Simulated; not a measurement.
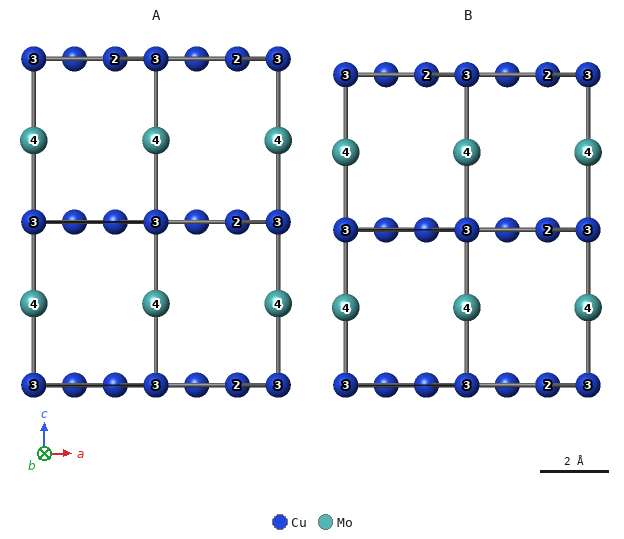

Two geometries of solid Cu3Mo (a generated structure, set up in P6/mmm), drawn at one scale. One is the start of a relaxation, the other its converged end. The picture is a ball-and-stick view of the cell of the calculation, repeated 2 × 1 × 2 with one cell outlined, seen along the b axis.

These are results of an electronic-structure code, DFT PBE, scalar-relativistic, plane waves, PAW, not measurements. (plane-wave cutoff 420 eV; k-point mesh 12 × 12 × 10; occupations gaussian; smearing width 0.1 eV; collinear spin; cell and atoms relaxed; force threshold 0.01 eV/Å; at most 80 steps)

Which geometry has the lower energy?

Structure A is the relaxed one. After 4 accepted moves (6 points after the start) the energy has fallen by 27.5 meV per atom. All forces vanish by symmetry, so only the cell relaxes. Pressure: 5.18 GPa at the start and 0.01 GPa at the end. The SCF was repeated twice at an unchanged geometry on a basis and grid sized afresh for the cell, which shifted the energy by 0.5 meV per atom at most. The atoms keep their places relative to the cell (all moves are under 0.005 Å). The volume changes by +7.0 %, with a = b 4.128 → 4.165 Å (+0.9 %), c 4.581 → 4.814 Å (+5.1 %). Some distances before and after: Cu–Mo 2.290 → 2.407 Å, Cu–Cu 2.384 → 2.405 Å. The space group stays P6/mmm (No. 191). Cost: 11 min on 1 thread of Arm Neoverse N1, with other jobs on the host, peak memory 0.75 GiB.
